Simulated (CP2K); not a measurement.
# The atoms of 80SiO₂–10CaO–10Al₂O₃ (mol %) glass

An 80SiO₂–10CaO–10Al₂O₃ (mol %) glass at 2.47 g/cm³. 124 atoms were melted at 4000 K with the pair potential of Pedone and co-workers (2006) and cooled to 300 K at 60 K/ps. After that cell and atoms were relaxed with PBE in CP2K, which took the density from 2.41 to 2.47 g/cm³. The frame is the periodic cell; solids at its faces reach over the edge.

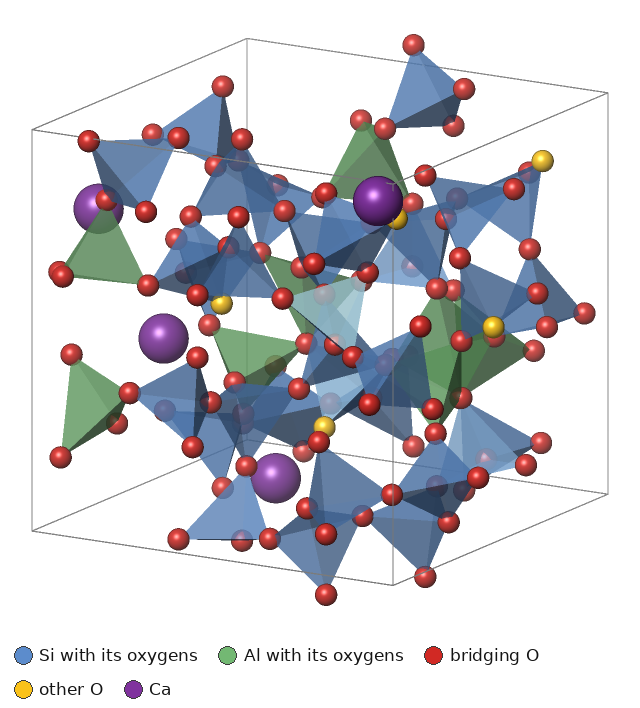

Each solid has a Si or Al atom inside and that atom's oxygens at its corners. 75 of the 80 oxygens (red) bridge: they belong to two or more such atoms. The other 5 (yellow) don't. Neighbouring polyhedra share one corner each, never an edge.

Unless a measurement is named, the values are calculated.

Measured cost: 29 min on 4 MPI ranks of Arm Neoverse V1, shared host (CP2K, relaxation, PBE, CaAl2Si8O20, 124 atoms, k-mesh 1×1×1, basis DZVP-MOLOPT-SR-GTH).
